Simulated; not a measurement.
# Structure: Graphene 5 layers (ABC stacking)

Graphene 5 layers (ABC stacking); a = 2.465 Å in the plane. The picture shows the structure after relaxing cell and atoms with PBE with D3(BJ) dispersion.

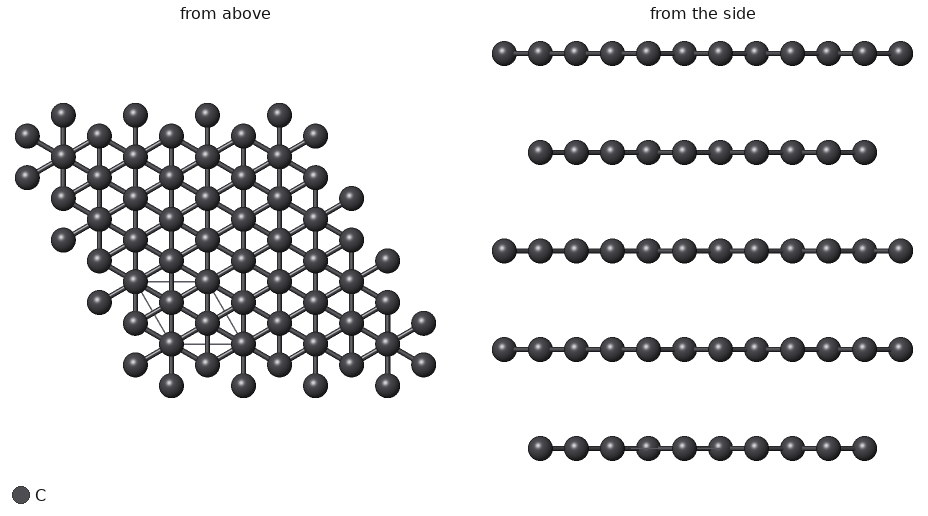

Five layers lie on one another. The gap between them, from the highest nuclei of one to the lowest of the next, measures 3.37 or 3.38 Å, and no bonds cross it. The closest atoms on its two sides are 3.38 Å apart. Around each C lie three C, in a flat triangle, 1.42 Å away.

The run (cell relaxation, PBE-D3(BJ), C, 10 atoms, k-mesh 18×18×1, cutoff 420 eV) took 35 s on 8 threads of Intel Xeon Platinum 8259CL at 2.50GHz (Skylake/Cascade Lake), shared host.
